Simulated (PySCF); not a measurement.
Run report: C$_{5}$H$_{8}$NP, NMR shielding calculation

The run: NMR shielding calculation of C$_{5}$H$_{8}$NP. Method and program: GIAO PBE0/pcSseg-1 NMR shielding, non-relativistic, gas phase (PySCF 2.14.0).

The geometry comes from this level: GFN2-xTB. It belongs to a series of runs on one base structure; here: H replaced by CH3. Figures and captions count atoms from 1; the log counts them from 0 in places.

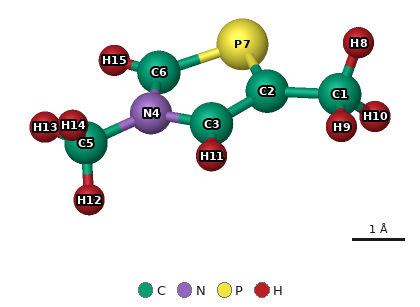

*The input geometry (ball-and-stick view, seen at a tilt; atoms are numbered from 1 in the order of the input).*

### Input
```
{"job": {"kind": "nmr", "xc": "PBE0", "basis": "pcSseg-1"}, "charge": 0, "multiplicity": 1}
C      2.654811    -0.082119    -0.016936
C      1.218866     0.313380    -0.139913
C      0.166416    -0.493189     0.179534
N     -1.047995     0.081663    -0.014134
C     -2.286605    -0.594083     0.261158
C     -0.956541     1.342138    -0.486729
P      0.653020     1.890545    -0.720074
H      3.179778     0.588128     0.662565
H      2.738516    -1.099113     0.361961
H      3.151767    -0.027703    -0.984765
H      0.216196    -1.500686     0.555399
H     -2.374040    -1.496658    -0.348889
H     -3.120988     0.066669     0.032977
H     -2.340517    -0.879868     1.314633
H     -1.857098     1.898885    -0.678700
```

The first line tells a small driver script what to run in PySCF; the rest is the geometry in Å.

Hardware: 1 CPU thread, shared host.

Launched with:
```bash
OMP_NUM_THREADS=1 python <driver script> task.json out
```

### What the program printed
```
coarse grid: 13080 points
cycle   1  E = -590.8881478343  dE =  1.142e+00  |g| = 3.936e-01  |ddm| = 3.682e+00
cycle   2  E = -590.8512690913  dE =  3.688e-02  |g| = 5.644e-01  |ddm| = 9.713e-01
cycle   3  E = -590.9280220762  dE = -7.675e-02  |g| = 1.228e-01  |ddm| = 5.967e-01
cycle   4  E = -590.9314461496  dE = -3.424e-03  |g| = 3.766e-02  |ddm| = 1.463e-01
cycle   5  E = -590.9317747967  dE = -3.286e-04  |g| = 1.642e-02  |ddm| = 6.418e-02
cycle   6  E = -590.9318506519  dE = -7.586e-05  |g| = 2.473e-03  |ddm| = 2.057e-02
cycle   7  E = -590.9318516456  dE = -9.937e-07  |g| = 1.009e-03  |ddm| = 3.032e-03
final grid: 121936 points
cycle   8  E = -590.9718185421  dE = -2.726e-05  |g| = 9.304e-03  |ddm| = 2.793e-02
cycle   9  E = -590.9717843817  dE =  3.416e-05  |g| = 1.432e-02  |ddm| = 2.556e-02
cycle  10  E = -590.9718411443  dE = -5.676e-05  |g| = 2.269e-03  |ddm| = 1.881e-02
cycle  11  E = -590.9718423777  dE = -1.233e-06  |g| = 4.375e-04  |ddm| = 2.354e-03
cycle  12  E = -590.9718424205  dE = -4.284e-08  |g| = 1.686e-04  |ddm| = 6.342e-04
cycle  13  E = -590.9718424272  dE = -6.665e-09  |g| = 5.139e-05  |ddm| = 1.869e-04
cycle  14  E = -590.9718424279  dE = -7.242e-10  |g| = 1.850e-05  |ddm| = 8.047e-05
```

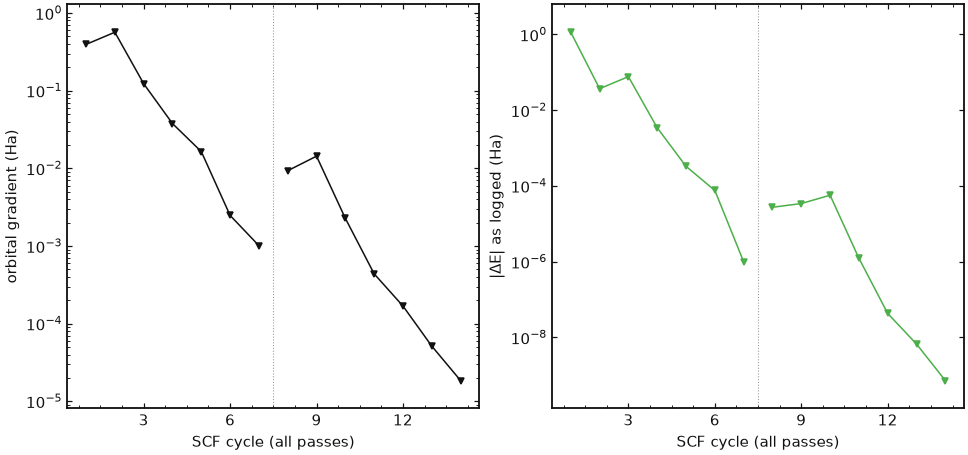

*Convergence of the self-consistent field: orbital gradient and size of the energy change against the SCF cycle. The dotted line marks the change from a coarse to the final integration grid.*

The first 7 cycles use a coarse grid, the final grid takes over at cycle 8, and the field converges after 14 cycles in all.

```
converged SCF energy = -590.9718424279

GIAO shielding tensors (ppm)
atom      isotropic    diamagn.    paramagn.     s11        s22        s33       span
  0 C      168.669     243.939     -75.271    154.792    162.183    189.031     34.239
  1 C       32.586     269.081    -236.495    -77.756     22.397    153.115    230.871
  2 C       55.464     255.741    -200.277    -22.818     75.161    114.050    136.867
  3 N       77.614     332.843    -255.229    -17.062     78.321    171.585    188.647
  4 C      146.659     244.092     -97.432    120.699    130.413    188.865     68.166
  5 C       25.092     258.659    -233.567   -102.961     60.975    117.262    220.222
  6 P      199.622     969.197    -769.574     57.268    105.101    436.497    379.229
  7 H       28.942      27.999       0.943     24.008     27.552     35.267     11.259
  8 H       29.451      29.501      -0.050     24.200     28.818     35.334     11.134
  9 H       28.942      27.995       0.947     24.007     27.550     35.268     11.260
 10 H       24.576      35.008     -10.432     21.066     24.951     27.710      6.644
 11 H       27.724      28.874      -1.150     23.040     25.866     34.265     11.226
 12 H       28.112      28.818      -0.706     23.099     27.749     33.487     10.388
 13 H       27.725      28.887      -1.162     23.026     25.888     34.261     11.235
 14 H       23.945      32.243      -8.297     21.886     22.776     27.175      5.289
```

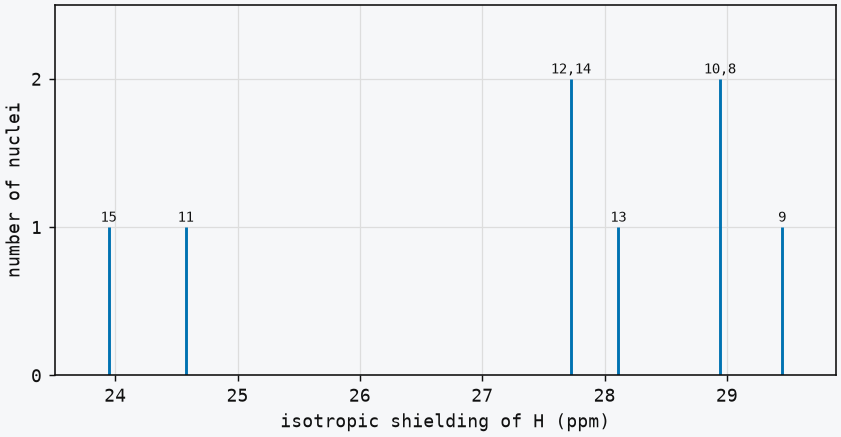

*Isotropic shieldings of the hydrogen nuclei in this fixed geometry, labelled by atom number; shielding grows to the right, so chemical shift grows to the left.*

The least shielded is H15 (23.9 ppm), the most shielded H9 (29.5 ppm).

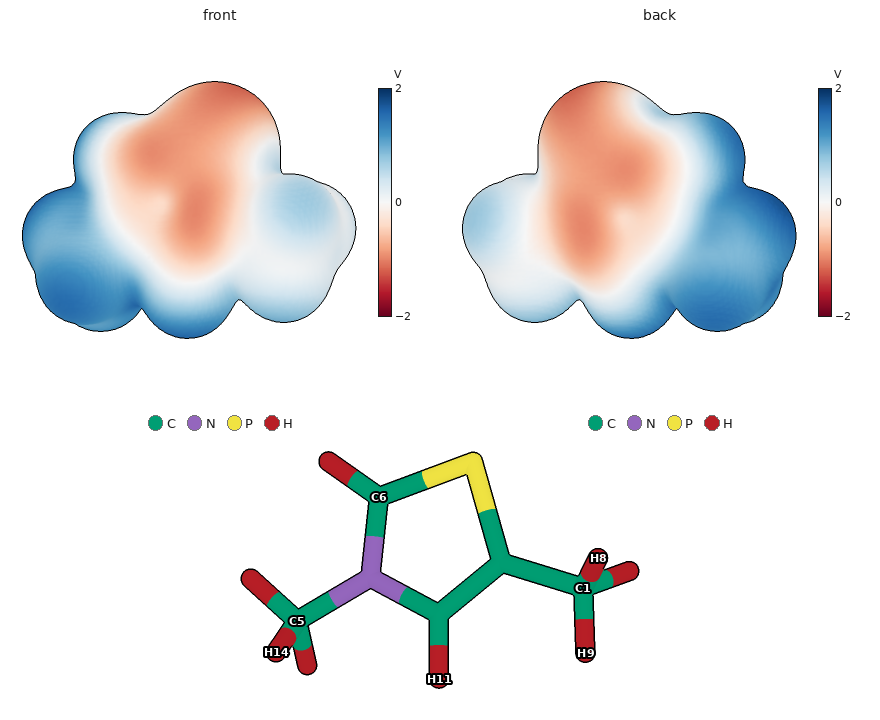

*The molecular electrostatic potential painted on the density surface at 0.004 e/bohr³, seen at a tilt and from behind; red is negative and blue positive. The bare structure is drawn below in the same view.*

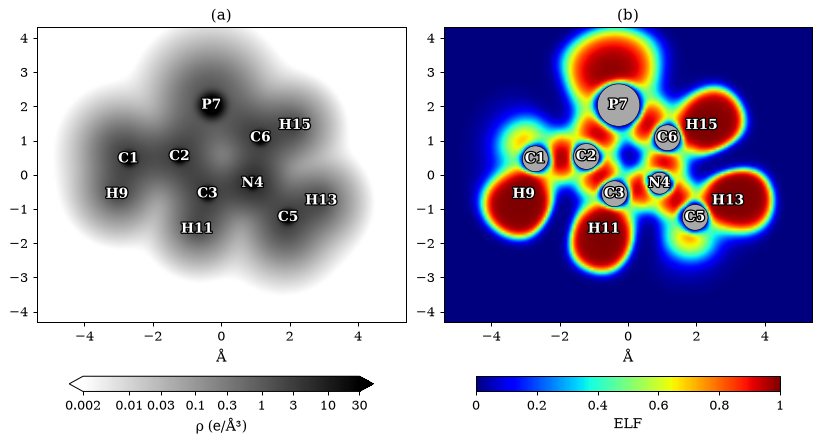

*(a) electron density; (b) electron localisation function on the plane of atoms C1, C2 and C3. Grey discs, where drawn, cover atomic cores.*

Atoms in the plane: C, N, P and H. C–N (1.35 Å): ρ at the midpoint is about 2.3 e/Å³; the ELF peaks at about 0.90 between the atoms, as expected for localised, shared-pair bonding. C–P (1.72 Å): ρ at the midpoint is about 1.3 e/Å³; the ELF peaks at about 0.95 between the atoms (localised, shared-pair bonding). C–H (1.08 Å): ρ at the midpoint is about 2.1 e/Å³; the ELF climbs to about 1 towards the hydrogen, as it does in any bond to H (a covalent bond by its length). C–N (1.44 Å): ρ is about 2 e/Å³ halfway; the ELF peaks at about 0.95 between the atoms, as expected for localised, shared-pair bonding.

### Key numbers

- outcome: converged
- total energy: −590.971842 hartree
- HOMO: −6.15 eV
- LUMO: −0.01 eV
- dipole moment: 3.73 D
- isotropic shielding, C: 25.1 to 168.7 ppm
- isotropic shielding, N: 77.6 ppm
- isotropic shielding, P: 199.6 ppm
- isotropic shielding, H: 23.9 to 29.5 ppm
- wall time: 72 s
- peak memory: 0.93 GiB
